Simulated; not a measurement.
## Electronic structure of AlClFH₂ (doublet) in real space

Input file:

```
crystal:
  periodic: [false, false, false]
  atoms:
    - { symbol: Al, position_ang: [0.0, 0.0, -0.34311] }
    - { symbol: Cl, position_ang: [3.0e-06, 2.0e-06, 3.07423] }
    - { symbol: H, position_ang: [1.415866, 0.0, -1.107302] }
    - { symbol: H, position_ang: [-1.415866, 0.0, -1.107303] }
    - { symbol: F, position_ang: [-2.0e-06, -1.0e-06, 4.683484] }
magnetization:
  spin_polarized: true
  initial_magnetization: 1
basis:
  gaussian: { orbitals: "6-31G*" }
hamiltonian:
  xc: pbe
  dispersion: d4
relax:
  f_tol: 0.03
  max_steps: 50
output:
  orbitals: {}
```

Command:

```sh
dft run input.yaml --threads 1 --pin off --max-ram 2048MiB --backend cpu --events-out ev --progress --plain --runs-dir out
```

The fields are those of the run's last geometry, not of the input's.

All numbers below come from UKS PBE-D4/6-31G* in the program.

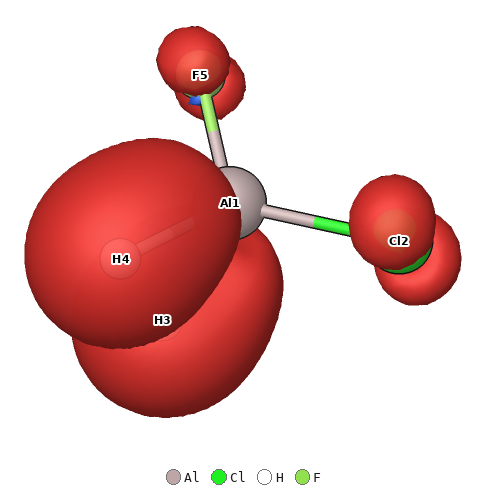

Figure 1. Isosurfaces of the spin density at +0.015 (red) and −0.015 e/Å³ (blue), seen at a tilt.

Question: Where is the unpaired spin?

Answer: The unpaired spin (1 electron) lies mostly on H3 (about 0.3), H4 (about 0.3) and Al1 (about 0.2), in electrons by Hirshfeld's partition.

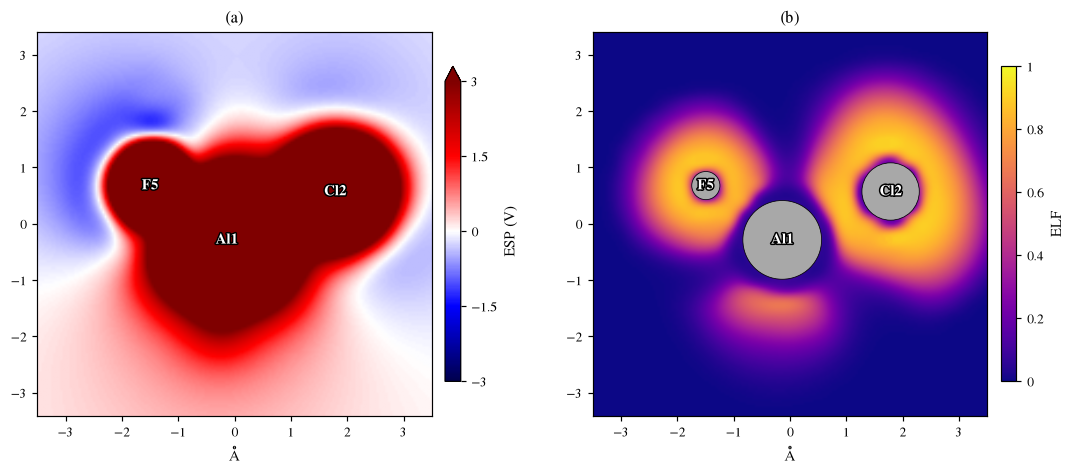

Figure 2. (a) electrostatic potential; (b) electron localisation function on the plane of atoms Cl2, Al1 and F5. Grey discs cover the atomic cores in the ELF map.

Question: Describe what can be read from this map.

Answer:
- The plane passes through Al, Cl and F nuclei.
- Al–F (1.66 Å): the ELF peaks at about 0.85 in the valence shell of F, 0.5 Å from its nucleus, and is about 0.25 at the midpoint.
- Al–Cl (2.11 Å): the ELF peaks at about 0.90 in the valence shell of Cl, 0.9 Å from its nucleus, and is about 0.80 at the midpoint.
- The ELF also peaks beside Cl2 and F5, away from the bonds: non-bonding electrons, paired or unpaired.
- In this plane, outside the dense part of the molecule, the potential is most negative (−1.2 V) near F5.

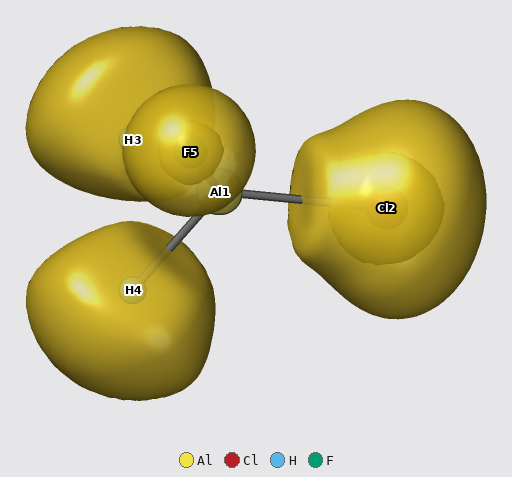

Figure 3. Isosurface of the ELF at 0.75 (yellow), seen from one side. Only the valence region is drawn (cores and ρ < 0.01 e/Å³ removed).

Question: Where are the electrons localised?

Answer: At this value the surface marks out two regions around hydrogen nuclei, one region on Cl in which the atom's valence shell and bonds are merged and one region wrapped around F (its valence shell).

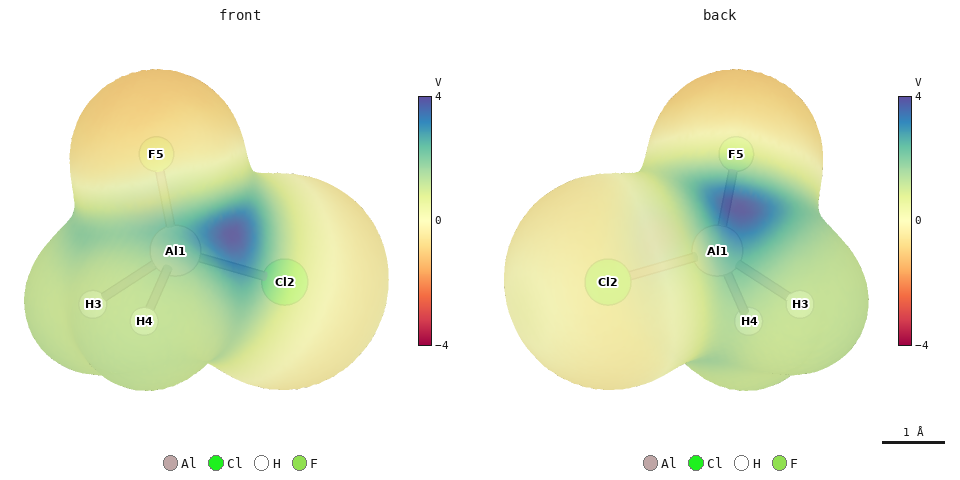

Figure 4. The molecular electrostatic potential painted on the density surface at 0.004 e/bohr³, seen from the front and from behind; the colour scale runs from red (negative) to blue (positive).

Question: Which sites attract a positive test charge, and which a negative one?

Answer: A positive charge is drawn to the negative regions and a negative charge to the positive ones. The most negative region (about −1.0 V) lies over F5, the most positive (about +3.8 V) over Al1.

The PBE-D4/6-31G* relaxation behind this (5 atoms in its input) took 1.7 min of wall time on one thread of Arm Neoverse V1, with a peak memory of 0.14 GiB. The host was shared, so the time is rough. The program was a development build.
